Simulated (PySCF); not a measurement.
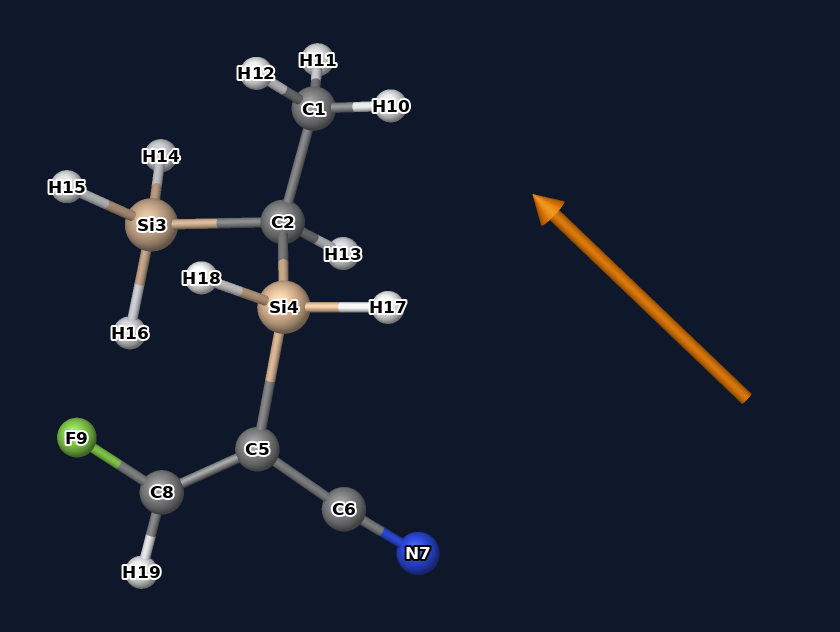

The arrow beside the molecule shows the direction of the dipole moment, from the negative to the positive end (its length means nothing). The computed structure is the end point of a GFN2-xTB optimisation. No frequency run is at hand to confirm it as a minimum. Method: PBE0/pcSseg-1, gas phase (PySCF 2.14.0).

### Estimate the dipole moment.

2.89 D; it points from the side of N7 to the side of H15 (the outermost atoms at the two ends).

The geometry is semi-empirical. Around Si such bond lengths and angles can be off by a tenth of an ångström or more and by several degrees, and values that hang on the shape move with them.

Cost: the PBE0/pcSseg-1 NMR shielding run behind this (19 atoms in its input) took 28 s of wall time on one thread of AMD EPYC 9R45, with a peak memory of 1 GiB. The host was shared with other jobs, which can slow a run.
